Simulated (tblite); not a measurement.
# Frequency calculation of C$_{4}$H$_{8}$AlFO

C$_{4}$H$_{8}$AlFO, computed with GFN2-xTB harmonic vibrations, gas phase (tblite 0.8.0).

It belongs to a series of runs on one base structure; here: H on C replaced by OC2H5.

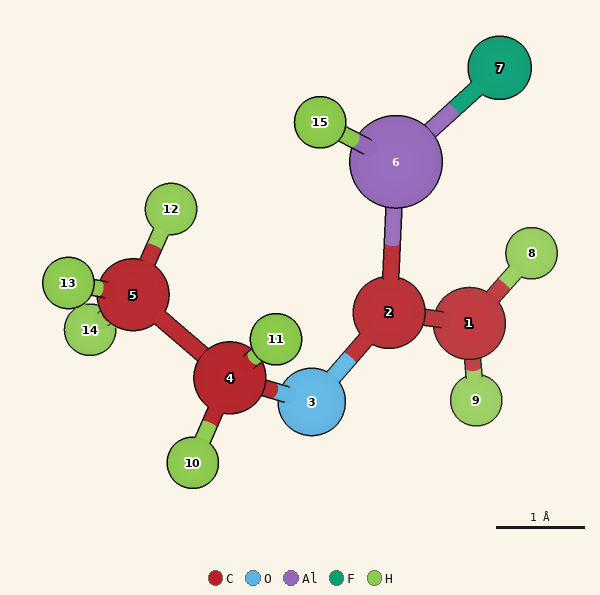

Figure 1. The structure (ball-and-stick view, seen at a tilt; atoms are numbered from 1 in the order of the input). Sticks mark near contacts. Bond lengths as drawn: Al–C 1.99 Å, Al–F 1.65 Å, Al–H 1.53 Å, C–C 1.34 to 1.52 Å, C–H 1.08 to 1.10 Å and C–O 1.37 to 1.41 Å.

## Input
```
{"job": {"kind": "ir", "xc": "GFN2-xTB", "basis": "xTB"}, "charge": 0, "multiplicity": 1}
C     -1.843811    -1.142832     1.132200
C     -0.927195    -0.576161     0.335573
O      0.147277    -1.306507    -0.090840
C      1.055532    -0.583766    -0.884380
C      1.924559     0.355739    -0.059299
Al    -1.290599     1.321178    -0.151294
F     -2.676100     1.993493     0.431616
H     -2.701805    -0.565758     1.444097
H     -1.779685    -2.163833     1.474960
H      1.672064    -1.331588    -1.389720
H      0.497694    -0.004555    -1.641559
H      1.298064     1.120892     0.411045
H      2.657438     0.843780    -0.695095
H      2.437933    -0.198309     0.722463
H     -0.475777     2.246215    -1.061680
```

The first line tells a small driver script what to run in tblite; the rest is the geometry in Å.

Launch command:
```bash
OMP_NUM_THREADS=1 python <driver script> task.json out
```

## What the program printed
```
mode    cm-1     km/mol
  1      54.9      1.19
  2     104.8      0.96
  3     118.8      3.13
  4     153.9      8.68
  5     179.9      7.03
  6     213.9      0.96
  7     290.3      4.52
  8     301.5     13.29
  9     372.3      6.09
 10     473.5     10.63
 11     492.8     82.84
 12     578.7     11.32
 13     683.7    101.05
 14     716.5      2.53
 15     804.8    270.83
 16     816.2     15.08
 17     846.4     45.89
 18     884.1      4.76
 19     972.9     13.17
 20    1075.6     16.52
 21    1100.4     40.09
 22    1133.7     86.07
 23    1193.2    109.61
 24    1266.6     34.69
 25    1331.9      6.15
 26    1361.4      7.49
 27    1389.7     10.74
 28    1442.0      1.45
 29    1465.0      3.32
 30    1475.4      1.67
 31    1600.9     54.94
 32    1840.9    367.38
 33    2812.8     58.41
 34    2934.3     52.36
 35    2970.9     42.67
 36    3046.8     13.35
 37    3051.3     17.58
 38    3056.5      6.94
 39    3093.8     36.33
```

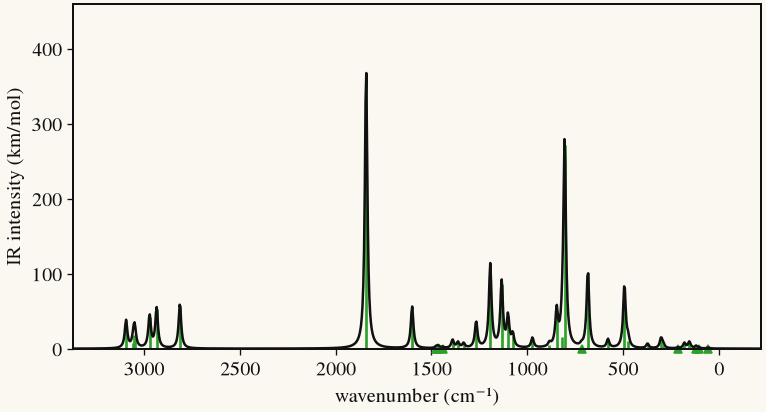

Figure 2. Harmonic infrared spectrum, unscaled: sticks (degenerate modes added up, dark ones marked on the axis) with a Lorentzian envelope of 16 cm⁻¹ full width, scaled to the tallest stick. 39 modes from 55 to 3094 cm⁻¹, none imaginary. The strongest line is at 1841 cm⁻¹ (367 km/mol).

## Summary

```json
{"quantity": "outcome", "value": "converged"}
{"quantity": "total energy", "value": "−614.0239 eV"}
{"quantity": "zero-point energy", "value": "68.1950 kcal/mol"}
{"quantity": "hardware", "value": "1 CPU thread, shared host"}
{"quantity": "wall time", "value": "0.59 s"}
{"quantity": "peak memory", "value": "0.18 GiB"}
```

Hardware used: one thread of Intel Xeon at 2.7 GHz. The machine was shared with other jobs.
